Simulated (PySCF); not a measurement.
# C₄H₆F₂: core binding energies at several levels of theory

How much do the core binding energies of C₄H₆F₂ (`C/C=C(/F)CF`) depend on the level of theory, and what does each level cost?

Computed with PySCF 2.14.0, with density-fitted response routines of our own, on a single molecule in the gas phase. Atoms count from 0, in the outputs and in this text.

### Step 1. Starting geometry

12 atoms, charge 0, multiplicity 1; geometry from: PBE0-D3(BJ)/def2-SVP.

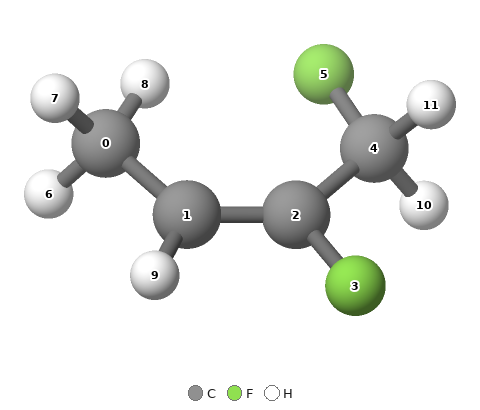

The starting geometry (carbon grey, fluorine green, hydrogen white), atoms numbered.

### Step 2. Core holes by ΔSCF: SCAN, X2C

The job: settings as JSON, then the geometry in Å.

```
{"job": {"kind": "xps"}, "charge": 0, "multiplicity": 1}
C      1.625593    -0.558693    -0.347792
C      0.591314     0.499830    -0.539981
C     -0.687538     0.486541    -0.171702
F     -1.463178     1.554970    -0.433631
C     -1.531656    -0.534010     0.525594
F     -0.862696    -1.684124     0.825930
H      2.017063    -0.897681    -1.321112
H      2.485537    -0.155312     0.211742
H      1.240008    -1.429587     0.191963
H      0.900506     1.420207    -1.048680
H     -2.395515    -0.774057    -0.120671
H     -1.929267    -0.090969     1.456643
```

With the program's defaults for keys left out, this is: delta-SCF UKS SCAN, pcX-2 on the ionised atom, pcseg-1 elsewhere, spin-free X2C.

Launch:

```bash
$ OMP_NUM_THREADS=1 python probes_run.py task.json out
```

This one command runs all jobs of the session in turn.

What it wrote:

```text
ground state, core basis on atom 0 (C), 145 functions
  cycle   1  E = -355.66403265  |g| = 6.16e-01
  cycle   2  E = -355.52852149  |g| = 1.01e+00
  cycle   3  E = -355.73078177  |g| = 1.72e-01
  cycle   4  E = -355.73786073  |g| = 6.06e-02
  cycle   5  E = -355.73855256  |g| = 2.30e-02
  cycle   6  E = -355.73866539  |g| = 5.25e-03
  cycle   7  E = -355.73867067  |g| = 9.61e-04
  cycle   8  E = -355.73867164  |g| = 5.21e-04
  cycle   9  E = -355.73867083  |g| = 8.04e-05
  E(ground) = -355.73934787 Eh
hole in C 1s of atom 0
  cycle   1  E = -344.49242420  |g| = 1.50e+00
  cycle   2  E = -343.92075665  |g| = 1.74e+00
  cycle   3  E = -344.96926239  |g| = 4.18e-01
  cycle   4  E = -344.99182875  |g| = 3.41e-01
  cycle   5  E = -345.04574588  |g| = 5.30e-02
  cycle   6  E = -345.04658879  |g| = 2.47e-02
  cycle   7  E = -345.04680949  |g| = 8.62e-03
  cycle   8  E = -345.04683996  |g| = 4.38e-03
  cycle   9  E = -345.04685169  |g| = 1.54e-03
  cycle  10  E = -345.04685472  |g| = 1.29e-03
  cycle  11  E = -345.04685687  |g| = 5.94e-04
  cycle  12  E = -345.04685794  |g| = 3.03e-04
  E(ion) = -345.04678363 Eh   <S^2> = 0.7686   hole on atom = 1.000   binding energy = 290.959 eV
ground state, core basis on atom 1 (C), 145 functions
  cycle   1  E = -355.74124993  |g| = 5.94e-02
  cycle   2  E = -355.74105960  |g| = 3.53e-02
  cycle   3  E = -355.74101714  |g| = 3.71e-02
  cycle   4  E = -355.74135070  |g| = 9.58e-03
  cycle   5  E = -355.74137393  |g| = 8.15e-04
  cycle   6  E = -355.74137359  |g| = 2.11e-04
  E(ground) = -355.74277199 Eh
hole in C 1s of atom 1
  cycle   1  E = -344.48856460  |g| = 1.51e+00
  cycle   2  E = -343.62426835  |g| = 1.95e+00
  cycle   3  E = -344.96308053  |g| = 4.94e-01
  cycle   4  E = -345.01954506  |g| = 3.53e-01
  cycle   5  E = -345.06003011  |g| = 9.16e-02
  cycle   6  E = -345.06299696  |g| = 2.76e-02
  cycle   7  E = -345.06336317  |g| = 1.12e-02
  cycle   8  E = -345.06345323  |g| = 6.74e-03
  cycle   9  E = -345.06349071  |g| = 3.04e-03
  cycle  10  E = -345.06350787  |g| = 2.37e-03
  cycle  11  E = -345.06351269  |g| = 8.30e-04
  cycle  12  E = -345.06351247  |g| = 1.76e-04
  E(ion) = -345.06470901 Eh   <S^2> = 0.7933   hole on atom = 1.000   binding energy = 290.565 eV
ground state, core basis on atom 2 (C), 145 functions
  cycle   1  E = -355.74527932  |g| = 6.10e-02
  cycle   2  E = -355.74497270  |g| = 4.39e-02
  cycle   3  E = -355.74497853  |g| = 4.30e-02
  cycle   4  E = -355.74540680  |g| = 7.03e-03
  cycle   5  E = -355.74541837  |g| = 1.56e-03
  cycle   6  E = -355.74541941  |g| = 3.79e-04
  E(ground) = -355.74696658 Eh
hole in C 1s of atom 2
  cycle   1  E = -344.41391296  |g| = 1.51e+00
  cycle   2  E = -342.94896356  |g| = 2.32e+00
  cycle   3  E = -344.87626842  |g| = 4.91e-01
  cycle   4  E = -344.93407268  |g| = 3.41e-01
  cycle   5  E = -344.98040356  |g| = 1.18e-01
  cycle   6  E = -344.98514168  |g| = 3.83e-02
  cycle   7  E = -344.98572505  |g| = 1.08e-02
  cycle   8  E = -344.98578975  |g| = 7.18e-03
  cycle   9  E = -344.98583321  |g| = 3.36e-03
  cycle  10  E = -344.98585532  |g| = 2.10e-03
  cycle  11  E = -344.98586395  |g| = 1.55e-03
  cycle  12  E = -344.98586720  |g| = 5.56e-04
  cycle  13  E = -344.98586759  |g| = 3.36e-04
  E(ion) = -344.98762178 Eh   <S^2> = 0.8007   hole on atom = 1.000   binding energy = 292.777 eV
ground state, core basis on atom 3 (F), 145 functions
  cycle   1  E = -355.78432172  |g| = 1.19e-01
  cycle   2  E = -355.78329865  |g| = 8.62e-02
  cycle   3  E = -355.78333094  |g| = 8.14e-02
  cycle   4  E = -355.78457923  |g| = 1.30e-02
  cycle   5  E = -355.78462037  |g| = 1.03e-03
  cycle   6  E = -355.78461992  |g| = 3.18e-04
  E(ground) = -355.78741389 Eh
hole in F 1s of atom 3
  cycle   1  E = -329.41454081  |g| = 2.58e+00
  cycle   2  E = -329.00060090  |g| = 2.31e+00
  cycle   3  E = -330.00403397  |g| = 7.77e-01
  cycle   4  E = -330.14308650  |g| = 5.81e-01
  cycle   5  E = -330.30780160  |g| = 5.80e-02
  cycle   6  E = -330.30887838  |g| = 3.58e-02
  cycle   7  E = -330.30951203  |g| = 5.37e-03
  cycle   8  E = -330.30952077  |g| = 2.83e-03
  cycle   9  E = -330.30952565  |g| = 1.02e-03
  cycle  10  E = -330.30952618  |g| = 5.46e-04
  cycle  11  E = -330.30952663  |g| = 4.02e-04
  E(ion) = -330.31875749 Eh   <S^2> = 0.7572   hole on atom = 1.000   binding energy = 693.037 eV
ground state, core basis on atom 4 (C), 145 functions
  cycle   1  E = -355.74254859  |g| = 8.91e-02
  cycle   2  E = -355.74099732  |g| = 1.20e-01
  cycle   3  E = -355.74318196  |g| = 2.35e-02
  cycle   4  E = -355.74324449  |g| = 1.28e-02
  cycle   5  E = -355.74328637  |g| = 2.47e-03
  cycle   6  E = -355.74328770  |g| = 3.54e-04
  E(ground) = -355.74384369 Eh
hole in C 1s of atom 4
  cycle   1  E = -344.40047251  |g| = 1.50e+00
  cycle   2  E = -341.79674128  |g| = 2.52e+00
  cycle   3  E = -344.61784426  |g| = 9.06e-01
  cycle   4  E = -344.87651774  |g| = 4.45e-01
  cycle   5  E = -344.94102892  |g| = 1.33e-01
  cycle   6  E = -344.94472964  |g| = 6.86e-02
  cycle   7  E = -344.94680132  |g| = 2.92e-02
  cycle   8  E = -344.94723159  |g| = 8.20e-03
  cycle   9  E = -344.94727139  |g| = 3.01e-03
  cycle  10  E = -344.94728050  |g| = 2.38e-03
  cycle  11  E = -344.94728870  |g| = 1.40e-03
  cycle  12  E = -344.94729548  |g| = 1.11e-03
  cycle  13  E = -344.94730186  |g| = 9.72e-04
  cycle  14  E = -344.94731109  |g| = 7.15e-04
  cycle  15  E = -344.94731738  |g| = 4.42e-04
  E(ion) = -344.94833940 Eh   <S^2> = 0.7764   hole on atom = 1.000   binding energy = 293.761 eV
ground state, core basis on atom 5 (F), 145 functions
  cycle   1  E = -355.78372920  |g| = 1.17e-01
  cycle   2  E = -355.78340141  |g| = 6.08e-02
  cycle   3  E = -355.78333101  |g| = 6.43e-02
  cycle   4  E = -355.78389580  |g| = 9.36e-03
  cycle   5  E = -355.78391926  |g| = 1.71e-03
  cycle   6  E = -355.78391966  |g| = 2.17e-04
  E(ground) = -355.78693074 Eh
hole in F 1s of atom 5
  cycle   1  E = -329.42483858  |g| = 2.58e+00
  cycle   2  E = -328.04019081  |g| = 2.54e+00
  cycle   3  E = -329.70783506  |g| = 1.07e+00
  cycle   4  E = -330.25920669  |g| = 3.51e-01
  cycle   5  E = -330.26781473  |g| = 2.73e-01
  cycle   6  E = -330.30416545  |g| = 8.92e-02
  cycle   7  E = -330.30765048  |g| = 2.65e-02
  cycle   8  E = -330.30788172  |g| = 6.08e-03
  cycle   9  E = -330.30789472  |g| = 2.12e-03
  cycle  10  E = -330.30789608  |g| = 7.38e-04
  cycle  11  E = -330.30789681  |g| = 1.86e-04
  E(ion) = -330.31656869 Eh   <S^2> = 0.7567   hole on atom = 1.000   binding energy = 693.084 eV
```

Wall time 40 s (1 thread of Arm Neoverse V2, shared host); peak memory 0.5 GiB.

Binding energies by hole, beside the orbital energy of the ground state; the difference holds orbital relaxation and, for a density functional, its self-interaction error:

```
     hole  stands for                                  environment  ΔSCF (eV)  −ε (eV)   ⟨S²⟩
C1s on C0          C0                        allylic methyl carbon     290.96    273.7  0.769
C1s on C1          C1                                    alkene CH     290.56    273.8  0.793
C1s on C2          C2  fully substituted alkene carbon bonded to F     292.78    276.0  0.801
F1s on F3          F3                             vinylic fluorine     693.04    667.2  0.757
C1s on C4          C4                  allylic sp3 CH2 bonded to F     293.76    276.3  0.776
F1s on F5          F5                    fluorine on an sp3 carbon     693.08    666.9  0.757
```

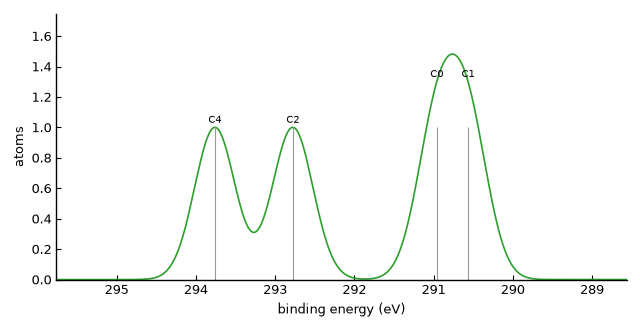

The C1s photoelectron lines, weighted by the number of atoms. Lines are broadened to a width of 0.60 eV (Gaussian).

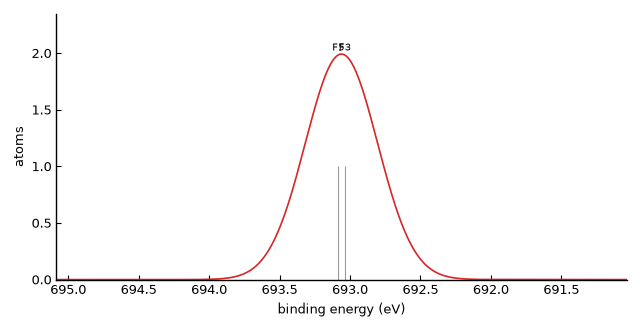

The F1s photoelectron lines, weighted by the number of atoms. Lines are broadened to a width of 0.60 eV (Gaussian).

### Step 3. Core holes by ΔSCF: B3LYP, X2C

Same as in step 2 but for these lines:

```diff
@@ -1,2 +1,2 @@
-{"job": {"kind": "xps"}, "charge": 0, "multiplicity": 1}
+{"job": {"kind": "xps", "xc": "B3LYP"}, "charge": 0, "multiplicity": 1}
 C      1.625593    -0.558693    -0.347792
```

Method: delta-SCF UKS B3LYP, pcX-2 on the ionised atom, pcseg-1 elsewhere, spin-free X2C.

What it wrote:

```text
ground state, core basis on atom 0 (C), 145 functions
  cycle   1  E = -355.79850386  |g| = 6.08e-01
  cycle   2  E = -355.69786445  |g| = 9.41e-01
  cycle   3  E = -355.86662195  |g| = 1.08e-01
  cycle   4  E = -355.86903731  |g| = 4.86e-02
  cycle   5  E = -355.86951118  |g| = 1.26e-02
  cycle   6  E = -355.86954483  |g| = 3.85e-03
  cycle   7  E = -355.86954730  |g| = 4.69e-04
  E(ground) = -355.86961156 Eh
hole in C 1s of atom 0
  cycle   1  E = -344.62679115  |g| = 1.51e+00
  cycle   2  E = -344.20181240  |g| = 1.66e+00
  cycle   3  E = -345.13240920  |g| = 3.09e-01
  cycle   4  E = -345.15342536  |g| = 2.08e-01
  cycle   5  E = -345.17288934  |g| = 2.90e-02
  cycle   6  E = -345.17323199  |g| = 1.02e-02
  cycle   7  E = -345.17327653  |g| = 2.66e-03
  cycle   8  E = -345.17328004  |g| = 1.43e-03
  cycle   9  E = -345.17328078  |g| = 4.62e-04
  E(ion) = -345.17328260 Eh   <S^2> = 0.7594   hole on atom = 1.000   binding energy = 291.062 eV
ground state, core basis on atom 1 (C), 145 functions
  cycle   1  E = -355.87187850  |g| = 4.32e-02
  cycle   2  E = -355.87181786  |g| = 2.26e-02
  cycle   3  E = -355.87182068  |g| = 2.23e-02
  cycle   4  E = -355.87193607  |g| = 3.84e-03
  cycle   5  E = -355.87193849  |g| = 3.24e-04
  E(ground) = -355.87223607 Eh
hole in C 1s of atom 1
  cycle   1  E = -344.62207929  |g| = 1.52e+00
  cycle   2  E = -343.93657489  |g| = 1.86e+00
  cycle   3  E = -345.12596973  |g| = 3.92e-01
  cycle   4  E = -345.16754986  |g| = 2.43e-01
  cycle   5  E = -345.18737425  |g| = 5.10e-02
  cycle   6  E = -345.18827282  |g| = 1.54e-02
  cycle   7  E = -345.18839395  |g| = 4.78e-03
  cycle   8  E = -345.18841358  |g| = 2.63e-03
  cycle   9  E = -345.18842271  |g| = 1.19e-03
  cycle  10  E = -345.18842611  |g| = 7.89e-04
  cycle  11  E = -345.18842564  |g| = 2.50e-04
  E(ion) = -345.18870382 Eh   <S^2> = 0.7696   hole on atom = 1.000   binding energy = 290.714 eV
ground state, core basis on atom 2 (C), 145 functions
  cycle   1  E = -355.87585395  |g| = 4.97e-02
  cycle   2  E = -355.87551427  |g| = 4.88e-02
  cycle   3  E = -355.87593837  |g| = 2.03e-02
  cycle   4  E = -355.87602928  |g| = 5.63e-03
  cycle   5  E = -355.87603637  |g| = 5.10e-04
  cycle   6  E = -355.87603592  |g| = 1.27e-04
  E(ground) = -355.87596544 Eh
hole in C 1s of atom 2
  cycle   1  E = -344.54881087  |g| = 1.52e+00
  cycle   2  E = -343.57922357  |g| = 2.10e+00
  cycle   3  E = -345.04994249  |g| = 3.99e-01
  cycle   4  E = -345.09657651  |g| = 2.12e-01
  cycle   5  E = -345.11204629  |g| = 4.66e-02
  cycle   6  E = -345.11286777  |g| = 1.44e-02
  cycle   7  E = -345.11296476  |g| = 3.72e-03
  cycle   8  E = -345.11299033  |g| = 2.25e-03
  cycle   9  E = -345.11299970  |g| = 1.17e-03
  cycle  10  E = -345.11300303  |g| = 5.70e-04
  cycle  11  E = -345.11300372  |g| = 3.15e-04
  E(ion) = -345.11297715 Eh   <S^2> = 0.7736   hole on atom = 1.000   binding energy = 292.876 eV
ground state, core basis on atom 3 (F), 145 functions
  cycle   1  E = -355.92078711  |g| = 8.45e-02
  cycle   2  E = -355.92048672  |g| = 5.91e-02
  cycle   3  E = -355.92076857  |g| = 3.94e-02
  cycle   4  E = -355.92098187  |g| = 2.70e-03
  cycle   5  E = -355.92098461  |g| = 9.07e-04
  cycle   6  E = -355.92098454  |g| = 1.06e-04
  E(ground) = -355.92094620 Eh
hole in F 1s of atom 3
  cycle   1  E = -329.56144016  |g| = 2.60e+00
  cycle   2  E = -329.40641273  |g| = 2.20e+00
  cycle   3  E = -330.33652261  |g| = 5.35e-01
  cycle   4  E = -330.36472448  |g| = 4.53e-01
  cycle   5  E = -330.46329316  |g| = 3.16e-02
  cycle   6  E = -330.46358597  |g| = 1.80e-02
  cycle   7  E = -330.46373836  |g| = 3.05e-03
  cycle   8  E = -330.46374155  |g| = 1.35e-03
  cycle   9  E = -330.46374234  |g| = 2.30e-04
  E(ion) = -330.46365249 Eh   <S^2> = 0.7548   hole on atom = 1.000   binding energy = 692.728 eV
ground state, core basis on atom 4 (C), 145 functions
  cycle   1  E = -355.87326711  |g| = 6.23e-02
  cycle   2  E = -355.87277518  |g| = 7.33e-02
  cycle   3  E = -355.87361300  |g| = 1.29e-02
  cycle   4  E = -355.87363737  |g| = 2.70e-03
  cycle   5  E = -355.87363913  |g| = 2.38e-04
  E(ground) = -355.87362590 Eh
hole in C 1s of atom 4
  cycle   1  E = -344.53481383  |g| = 1.51e+00
  cycle   2  E = -342.11919459  |g| = 2.46e+00
  cycle   3  E = -344.80712536  |g| = 8.16e-01
  cycle   4  E = -345.02327154  |g| = 3.81e-01
  cycle   5  E = -345.07167982  |g| = 1.07e-01
  cycle   6  E = -345.07464302  |g| = 4.67e-02
  cycle   7  E = -345.07562785  |g| = 1.66e-02
  cycle   8  E = -345.07576155  |g| = 3.22e-03
  cycle   9  E = -345.07576715  |g| = 9.79e-04
  cycle  10  E = -345.07576825  |g| = 7.22e-04
  cycle  11  E = -345.07576858  |g| = 3.27e-04
  E(ion) = -345.07580208 Eh   <S^2> = 0.7609   hole on atom = 1.000   binding energy = 293.824 eV
ground state, core basis on atom 5 (F), 145 functions
  cycle   1  E = -355.92005915  |g| = 8.48e-02
  cycle   2  E = -355.91977156  |g| = 5.84e-02
  cycle   3  E = -355.92003378  |g| = 3.88e-02
  cycle   4  E = -355.92024838  |g| = 4.95e-03
  cycle   5  E = -355.92025572  |g| = 6.35e-04
  cycle   6  E = -355.92025464  |g| = 7.04e-05
  E(ground) = -355.92050710 Eh
hole in F 1s of atom 5
  cycle   1  E = -329.57144823  |g| = 2.60e+00
  cycle   2  E = -328.25689306  |g| = 2.54e+00
  cycle   3  E = -329.97465202  |g| = 9.75e-01
  cycle   4  E = -330.42617174  |g| = 3.13e-01
  cycle   5  E = -330.43946472  |g| = 2.10e-01
  cycle   6  E = -330.46035398  |g| = 6.48e-02
  cycle   7  E = -330.46213041  |g| = 1.21e-02
  cycle   8  E = -330.46217250  |g| = 4.17e-03
  cycle   9  E = -330.46217861  |g| = 1.05e-03
  cycle  10  E = -330.46217885  |g| = 2.68e-04
  E(ion) = -330.46245484 Eh   <S^2> = 0.7547   hole on atom = 1.000   binding energy = 692.749 eV
```

It took 41 s on 1 thread of Arm Neoverse V2, shared host; peak memory 0.55 GiB.

Binding energies by hole, beside the orbital energy of the ground state; the difference holds orbital relaxation and, for a density functional, its self-interaction error:

```
     hole  stands for                                  environment  ΔSCF (eV)  −ε (eV)   ⟨S²⟩
C1s on C0          C0                        allylic methyl carbon     291.06    277.0  0.759
C1s on C1          C1                                    alkene CH     290.71    277.2  0.770
C1s on C2          C2  fully substituted alkene carbon bonded to F     292.88    279.3  0.774
F1s on F3          F3                             vinylic fluorine     692.73    672.6  0.755
C1s on C4          C4                  allylic sp3 CH2 bonded to F     293.82    279.6  0.761
F1s on F5          F5                    fluorine on an sp3 carbon     692.75    672.3  0.755
```

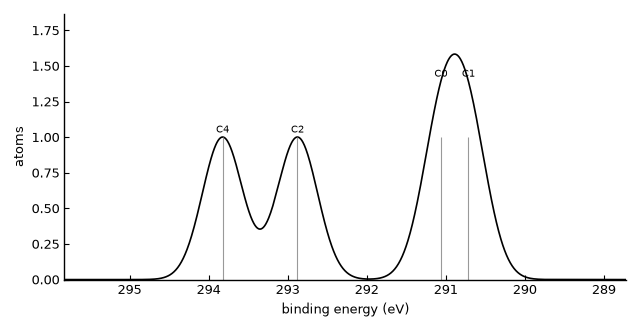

The C1s photoelectron lines, weighted by the number of atoms. Lines are broadened to a width of 0.60 eV (Gaussian).

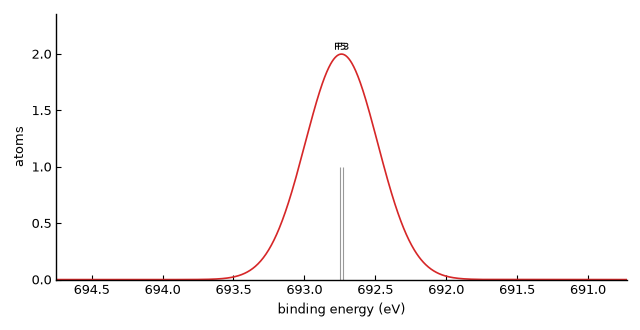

The F1s photoelectron lines, weighted by the number of atoms. Lines are broadened to a width of 0.60 eV (Gaussian).

[end of part 1 of 4]
